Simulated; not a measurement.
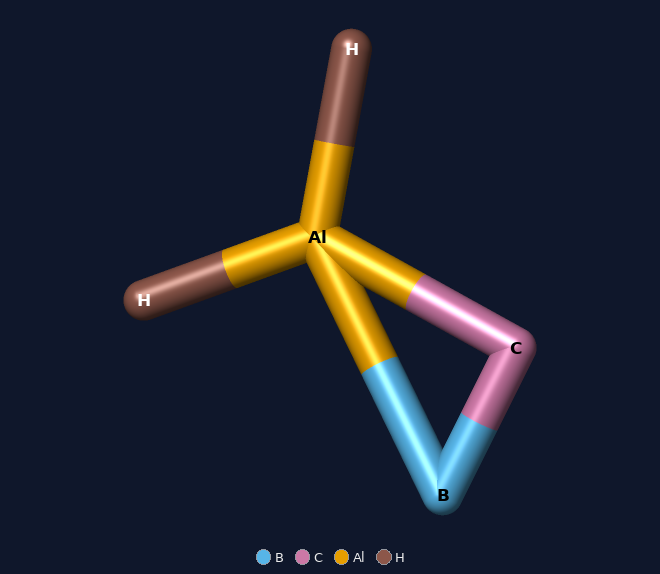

Computed geometry: PBE0-D4/def2-TZVP optimisation. No frequency run is at hand to confirm it as a minimum. Method: RKS PBE0-D4/def2-TZVPP.

What does the calculation give?

The species is CH2AlB.
- HOMO energy (Kohn–Sham orbital): −7.91 eV
- LUMO energy (Kohn–Sham orbital): −5.31 eV
- HOMO–LUMO gap: 2.60 eV

Time and hardware: the PBE0-D4/def2-TZVPP run behind this (5 atoms in its input) took 1.4 s of wall time on 2 threads of Arm Neoverse V1. The host was shared, so the time is rough. The program was a development build.
